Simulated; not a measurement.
## Electronic structure of CH₄Ge···CH₄O in real space

```xyz
12

Ge   -0.7043    1.4386    0.3713
O     1.2311   -0.3384    0.2057
C     0.9110   -1.6554    0.6336
C    -1.1092    1.2571   -1.3681
H     0.8328   -0.1962   -0.6853
H    -1.3743    0.5697    1.4570
H     0.2856    2.4958    0.8941
H     1.3014   -1.7779    1.6629
H    -0.1876   -1.8472    0.6571
H     1.3889   -2.4308   -0.0070
H    -0.6926    1.9382   -2.1253
H    -1.8828    0.5464   -1.6960
```

The calculation used an electronic-structure code, RKS PBE-D4/def2-SVP.

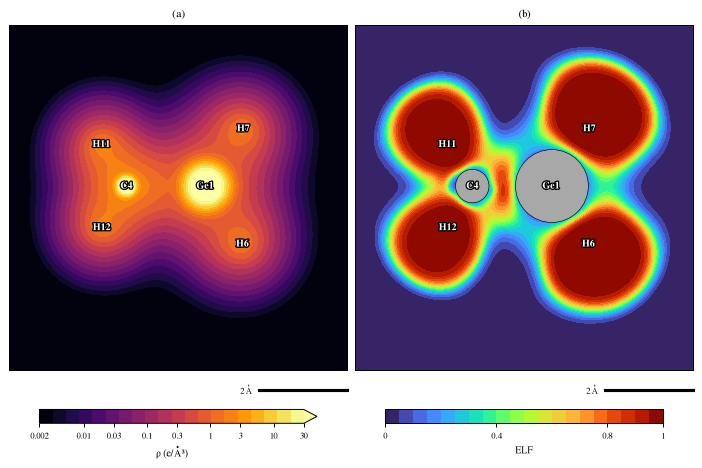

Figure 1. (a) electron density; (b) ELF on the plane of atoms Ge1, C4 and H11. Grey discs cover the atomic cores in the ELF map.

Q: What do the fields say about this system?

A: The plane passes through Ge, C and H nuclei.
C–Ge (1.80 Å): ρ at the midpoint is about 1.1 e/Å³; the ELF peaks at about 0.85 between the atoms, as expected for a covalent bond.
C–H (1.10 Å): the density is about 1.8 e/Å³ at the midpoint; the ELF climbs to about 1 towards the hydrogen, as it does in any bond to H: a covalent bond by its length.
Ge–H (1.54 Å): ρ is about 1 e/Å³ halfway; the ELF climbs to about 1 towards the hydrogen.

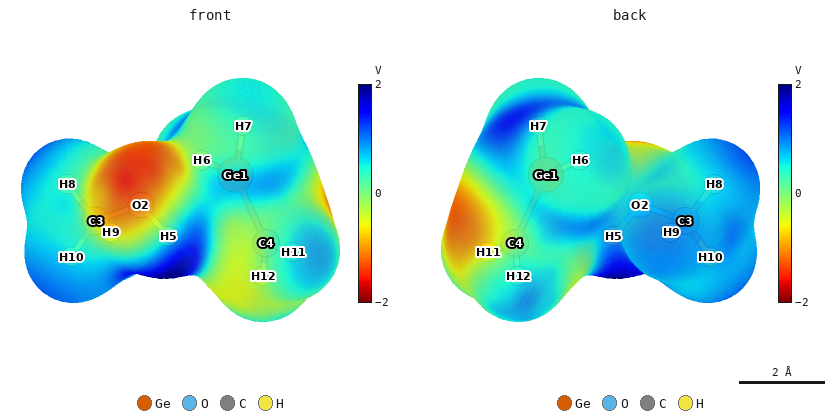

Figure 2. The molecular electrostatic potential painted on the density surface at 0.004 e/bohr³, seen from the front and from behind; red is negative and blue positive.

Q: Where is the surface potential most negative and most positive?

A: The most negative region (about −1.5 V) lies over O2, the most positive (about +1.9 V) over H5. O2 is a likely acceptor of a hydrogen bond.

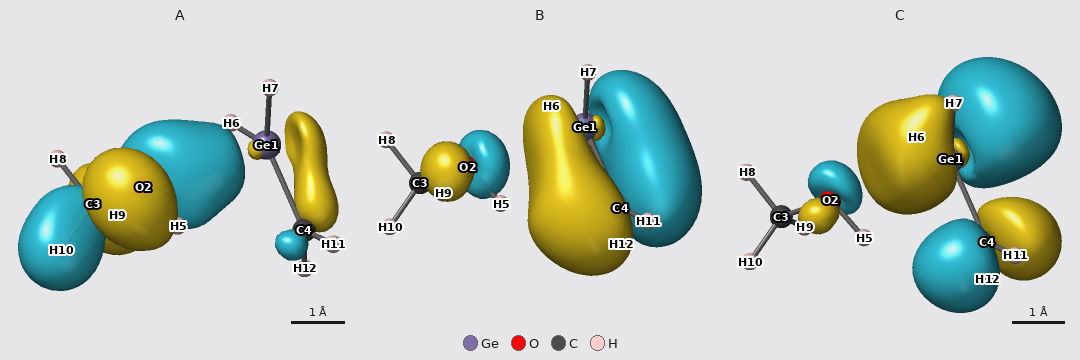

Figure 3. Three frontier orbitals at ±0.1 Å⁻³ᐟ² (yellow and cyan are the two phases), in no order.

Q: Which picture is the HOMO−1, the HOMO and the LUMO?

A: A is the HOMO−1 (−6.82 eV). It lies mainly on O2 (about 55 %), C3 (about 15 %), Ge1 (about 10 %), H9 (about 5 %) and H10 (about 5 %). B is the HOMO (−4.87 eV). Its weight (Hirshfeld) is mainly on C4 (about 50 %), Ge1 (about 30 %) and O2 (about 10 %). C is the LUMO (−1.36 eV). Its weight (Hirshfeld) is mainly on Ge1 (about 55 %) and C4 (about 25 %); π-antibonding (π*) across Ge1–C4.

Q: What is the HOMO–LUMO gap?

A: 3.51 eV between the orbital energies.

Time and hardware: the PBE-D4/def2-SVP relaxation behind this (12 atoms in its input) took 28 s of wall time on 2 threads of Intel Xeon Platinum 8175M (Skylake/Cascade Lake), with a peak memory of 0.17 GiB. Launch command: `dft run input.yaml --threads 2 --pin off --max-ram 3072MiB --backend cpu --events-out ev --progress --plain --runs-dir out`. The host was shared, and the program was a development build.
